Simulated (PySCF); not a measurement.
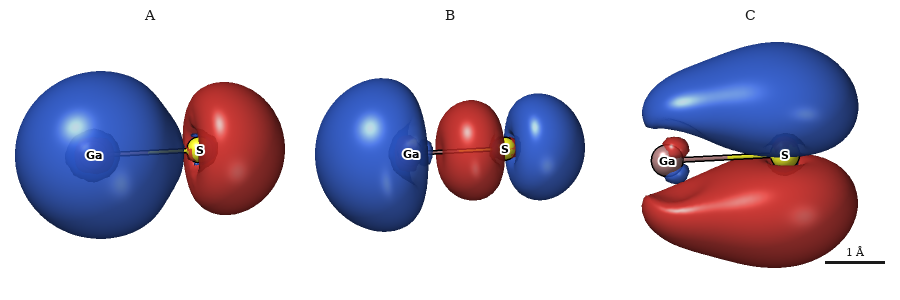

*GaS (doublet). Three frontier β-spin orbitals, each drawn at the value that holds 80 % of its norm (blue and red are the two phases), in no order; of a degenerate pair one member is drawn.*

The calculation used PBE0/def2-SVP, non-relativistic Hamiltonian with scalar-relativistic core potentials where named, at a bond length of 2.078 Å (PySCF 2.14.0).

Q: Name the orbitals and rank them from lowest to highest energy.

A: Orbital A: σ, occupied in this spin, −10.13 eV; shared between the atoms (Ga 55 %, S 45 %).
Orbital C: π, occupied in this spin, −7.07 eV; mainly on S (85 %).
Orbital B: σ, empty in this spin, −4.48 eV; shared between the atoms (Ga 60 %, S 40 %).
